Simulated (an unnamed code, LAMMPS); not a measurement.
# Molecular dynamics of amorphous Hg19Zn14Se13S20 (66 atoms), part 2 of 3

How do the atoms of amorphous Hg19Zn14Se13S20 (66 atoms) move, and what local order do they keep?

unnamed code; Kohn-Sham DFT, PBEsol, PAW (set soft_2), plane waves.

The cell: 19 Hg, 14 Zn, 13 Se and 20 S. The quench rate of 25 K/ps is orders of magnitude faster than experiment. The starting topology of bonds comes from the classical model. Only the Γ point is sampled, in a cell whose shortest periodic width is 12 Å. No spin–orbit coupling is included.

So far: The structure; Making the structure; Dynamics started at 400 K.

## (3) Dynamics started at 400 K (continued)

The trajectory, sampled:

| time (fs) | T (K) | potential (meV/atom) | conserved (meV/atom) |
| --- | --- | --- | --- |
| 0.0 | 400 | 0.0 | 0.00 |
| 8.0 | 394 | 0.7 | 0.00 |
| 14.0 | 388 | 1.5 | 0.00 |
| 22.0 | 382 | 2.3 | 0.01 |
| 30.0 | 389 | 1.6 | 0.01 |
| 38.0 | 413 | -1.5 | 0.01 |
| 44.0 | 440 | -4.8 | 0.00 |
| 52.0 | 479 | -9.8 | 0.00 |
| 60.0 | 511 | -14.1 | -0.01 |
| 68.0 | 533 | -17.3 | 0.00 |
| 74.0 | 544 | -19.2 | 0.00 |
| 82.0 | 557 | -21.9 | -0.01 |
| 90.0 | 555 | -23.3 | -0.05 |
| 98.0 | 516 | -20.1 | 0.01 |
| 104.0 | 516 | -21.6 | 0.00 |
| 112.0 | 549 | -28.3 | -0.07 |

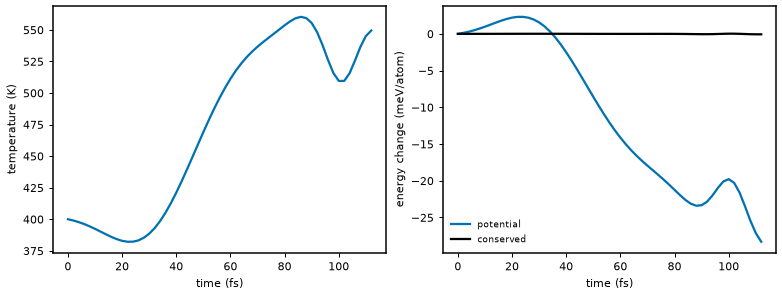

Temperature and energies against time.

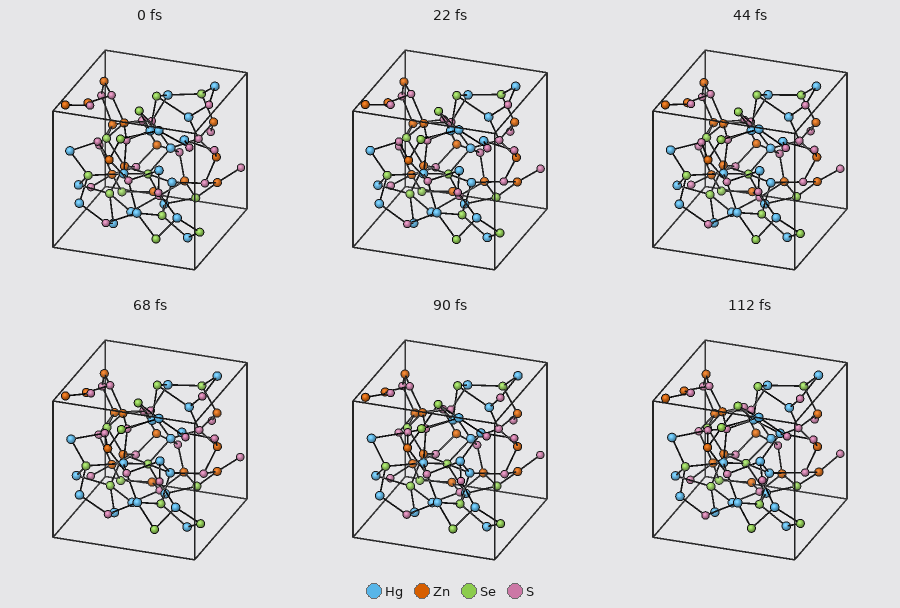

6 frames of the run.

Mean square displacement from the first frame to the last: Hg 0.075 Å², Zn 0.100 Å², Se 0.12 Å², S 0.15 Å².

Mean square displacement against time lag:

| time lag (fs) | Hg (Å²) | S (Å²) | Se (Å²) | Zn (Å²) |
| --- | --- | --- | --- | --- |
| 10 | 6.7e-4 | 0.00346 | 0.00159 | 0.00136 |
| 20 | 0.00270 | 0.0132 | 0.00623 | 0.00537 |
| 30 | 0.00608 | 0.0280 | 0.0136 | 0.0119 |
| 40 | 0.0108 | 0.0461 | 0.0232 | 0.0205 |
| 50 | 0.0167 | 0.0658 | 0.0347 | 0.0308 |

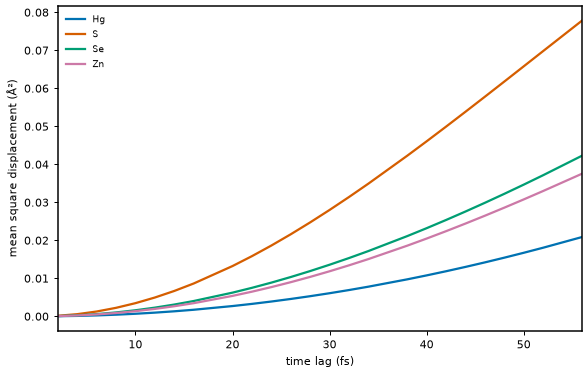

Mean square displacement against time lag.

Over the second half of 112 fs the temperature averages 534 K with swings of 18 K r.m.s. The conserved energy stays within 0.088 meV/atom, peak to peak. From first frame to last S has the largest mean square displacement, 0.15 Å² at the end; the farthest move is 0.85 Å. The mean temperature of 534 K lies well off the 400 K of the input, so the thermostat hasn't yet brought the run to equilibrium. The count of bonds goes from 123 in the first frame to 123 in the last, by one set of cutoffs: 4 pairs passed out of them and 4 came within. The run spans 0.11 ps, too short for its means to be equilibrium values.

## (4) Distances and neighbours late in the run

The g(r) is a mean over the second half; what follows it is taken at the last frame.

Density 6.57 g/cm³, 24.47 Å³ an atom.

Mean of 16 frames. Pair distribution functions g(r), in bins of 0.2 Å:

| r (Å) | total | S-S | S-Hg | S-Zn | S-Se | Hg-Hg | Hg-Zn |
| --- | --- | --- | --- | --- | --- | --- | --- |
| 1.80 | 0.02 | 0.17 | 0.00 | 0.00 | 0.00 | 0.00 | 0.00 |
| 2.00 | 0.04 | 0.26 | 0.00 | 0.13 | 0.00 | 0.00 | 0.00 |
| 2.20 | 0.92 | 0.08 | 0.00 | 7.04 | 0.00 | 0.00 | 0.00 |
| 2.40 | 1.55 | 0.07 | 2.27 | 5.84 | 0.00 | 0.11 | 0.00 |
| 2.60 | 1.81 | 0.12 | 3.18 | 2.10 | 0.00 | 0.30 | 0.00 |
| 2.80 | 0.99 | 0.05 | 1.87 | 0.30 | 0.00 | 0.77 | 0.31 |
| 3.00 | 0.43 | 0.13 | 0.43 | 0.26 | 0.13 | 0.22 | 0.00 |
| 3.20 | 0.33 | 0.52 | 0.40 | 0.03 | 0.36 | 0.44 | 0.20 |
| 3.40 | 0.67 | 1.33 | 0.61 | 0.17 | 0.54 | 1.64 | 0.83 |
| 3.60 | 1.06 | 2.40 | 0.50 | 0.71 | 1.75 | 1.95 | 0.47 |
| 3.80 | 1.27 | 2.59 | 0.56 | 0.32 | 1.98 | 1.62 | 1.71 |
| 4.00 | 1.38 | 2.96 | 0.62 | 1.03 | 2.13 | 0.92 | 1.69 |
| 4.20 | 1.60 | 1.36 | 0.85 | 1.34 | 2.62 | 1.97 | 3.08 |
| 4.40 | 1.44 | 0.86 | 1.36 | 1.63 | 1.67 | 2.08 | 1.46 |
| 4.60 | 1.31 | 0.77 | 1.09 | 1.56 | 0.85 | 2.34 | 1.14 |
| 4.80 | 0.71 | 0.15 | 0.76 | 0.89 | 0.91 | 1.33 | 0.42 |
| 5.00 | 0.73 | 0.64 | 1.29 | 0.86 | 0.72 | 0.28 | 0.36 |
| 5.20 | 0.75 | 0.56 | 0.93 | 0.86 | 0.60 | 0.36 | 0.79 |
| 5.40 | 0.73 | 0.45 | 0.78 | 0.99 | 0.59 | 0.49 | 0.37 |
| 5.60 | 0.79 | 0.50 | 0.71 | 0.81 | 0.56 | 0.80 | 0.62 |
| 5.80 | 1.00 | 0.72 | 0.97 | 1.49 | 1.19 | 0.77 | 0.67 |

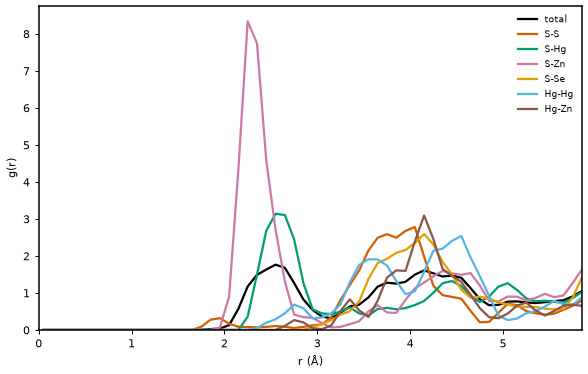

Pair distribution functions, lightly smoothed.

Bonds by pair of elements; cutoffs follow the first minimum of g(r), held within bounds set by covalent radii, and pairs that aren't listed don't count as bonded:

| pair A-B | cutoff (Å) | bonds | mean length (Å) | spread (Å) | shortest (Å) | B about A | A about B |
| --- | --- | --- | --- | --- | --- | --- | --- |
| S-S | 2.37 | 1 | 2.00 | 0 | 2.00 | 0.1 | 0.1 |
| S-Hg | 3.15 | 33 | 2.65 | 0.198 | 2.35 | 1.65 | 1.74 |
| S-Zn | 2.77 | 36 | 2.35 | 0.141 | 2.10 | 1.8 | 2.57 |
| Hg-Se | 3.27 | 35 | 2.79 | 0.179 | 2.53 | 1.84 | 2.69 |
| Zn-Se | 3.22 | 17 | 2.56 | 0.141 | 2.33 | 1.21 | 1.31 |
| Se-Se | 2.71 | 1 | 2.25 | 0 | 2.25 | 0.154 | 0.154 |

How many atoms have how many bonded neighbours:

| element | mean | 2 | 3 | 4 | 5 |
| --- | --- | --- | --- | --- | --- |
| Hg | 3.58 | 2 | 5 | 11 | 1 |
| S | 3.55 | 0 | 10 | 9 | 1 |
| Se | 4.15 | 0 | 0 | 11 | 2 |
| Zn | 3.79 | 0 | 3 | 11 | 0 |

Bond angles, per cent of each kind in bins of 5°:

| angle (°) | S-Hg-Se | Hg-S-Zn | Hg-Se-Hg | S-Zn-Se | S-Zn-S |
| --- | --- | --- | --- | --- | --- |
| 65–70 | 0.0 | 2.1 | 2.3 | 0.0 | 0.0 |
| 70–75 | 4.0 | 0.0 | 4.5 | 0.0 | 0.0 |
| 75–80 | 6.0 | 0.0 | 2.3 | 2.7 | 0.0 |
| 80–85 | 2.0 | 0.0 | 6.8 | 2.7 | 0.0 |
| 85–90 | 0.0 | 6.4 | 6.8 | 0.0 | 3.1 |
| 90–95 | 12.0 | 2.1 | 2.3 | 8.1 | 3.1 |
| 95–100 | 8.0 | 4.3 | 9.1 | 13.5 | 9.4 |
| 100–105 | 14.0 | 17.0 | 11.4 | 13.5 | 9.4 |
| 105–110 | 10.0 | 12.8 | 15.9 | 18.9 | 15.6 |
| 110–115 | 8.0 | 21.3 | 6.8 | 16.2 | 15.6 |
| 115–120 | 6.0 | 10.6 | 4.5 | 13.5 | 15.6 |
| 120–125 | 2.0 | 6.4 | 13.6 | 8.1 | 9.4 |
| 125–130 | 12.0 | 10.6 | 0.0 | 2.7 | 9.4 |
| 130–135 | 6.0 | 4.3 | 0.0 | 0.0 | 6.2 |
| 135–140 | 2.0 | 0.0 | 0.0 | 0.0 | 0.0 |
| 140–145 | 2.0 | 2.1 | 2.3 | 0.0 | 3.1 |
| 145–150 | 2.0 | 0.0 | 9.1 | 0.0 | 0.0 |
| 150–155 | 0.0 | 0.0 | 0.0 | 0.0 | 0.0 |
| 155–160 | 2.0 | 0.0 | 0.0 | 0.0 | 0.0 |
| 160–165 | 0.0 | 0.0 | 0.0 | 0.0 | 0.0 |
| 165–170 | 0.0 | 0.0 | 0.0 | 0.0 | 0.0 |
| 170–175 | 0.0 | 0.0 | 2.3 | 0.0 | 0.0 |
| 175–180 | 2.0 | 0.0 | 0.0 | 0.0 | 0.0 |

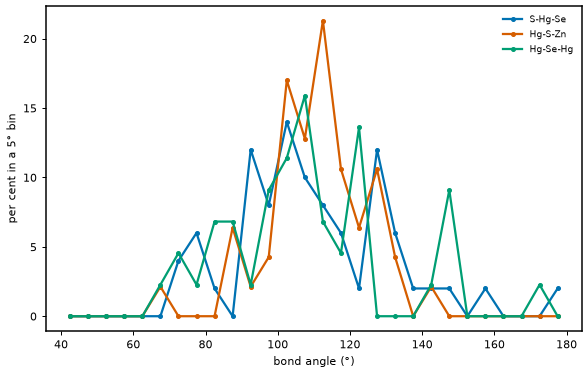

Distributions of the most common bond angles.

Bond angles (no mean is given where the spread exceeds 20°):

| angle | count | mean (°) | spread (°) |
| --- | --- | --- | --- |
| S-Hg-Se | 50 | - | - |
| Hg-S-Zn | 47 | 111 | 13.7 |
| Hg-Se-Hg | 44 | - | - |
| S-Zn-Se | 37 | 107 | 10.8 |
| S-Zn-S | 32 | 113 | 12.3 |

Bond length by coordination (bonds to H left out):

| element | coordination | atoms | mean bond length (Å) |
| --- | --- | --- | --- |
| Hg | 2 | 2 | 2.73 |
| Hg | 3 | 5 | 2.70 |
| Hg | 4 | 11 | 2.72 |
| Hg | 5 | 1 | 2.82 |
| S | 3 | 10 | 2.39 |
| S | 4 | 9 | 2.52 |
| S | 5 | 1 | 2.70 |
| Se | 4 | 11 | 2.67 |
| Se | 5 | 2 | 2.81 |
| Zn | 3 | 3 | 2.34 |
| Zn | 4 | 11 | 2.43 |

Rings of the network by King's shortest-path rule, up to 12 atoms, one path for each pair of neighbours; H, halogens, alkali and alkaline-earth atoms are left out, and the last column divides by all other atoms, bonded or not:

| ring size (atoms) | rings | per network atom |
| --- | --- | --- |
| 3 | 1 | 0.015 |
| 4 | 7 | 0.106 |
| 5 | 2 | 0.03 |
| 6 | 66 | 1 |
| 7 | 5 | 0.076 |
| 8 | 38 | 0.576 |
| 9 | 2 | 0.03 |
| 10 | 5 | 0.076 |

With the cutoffs above, 58 % of Hg atoms have 4, 50 % of S atoms have 3, 85 % of Se atoms have 4 and 79 % of Zn atoms have 4 bonded neighbours. Rings of 6 atoms are the most common (52 % of those counted); sizes run from 3 to 10.

The run (unnamed code, dynamics of 56 steps, PBEsol, Zn14Hg19Se13S20, 66 atoms, k-mesh 1×1×1, cutoff 420 eV) took 13 min on 4 threads of Arm Neoverse V2, shared host.

(Continued in part 3 of 3.)

[Hosts, paths, dates, database ids (printed as entryN), source tags and the programs' standing remarks are cut or masked in the printed files.]
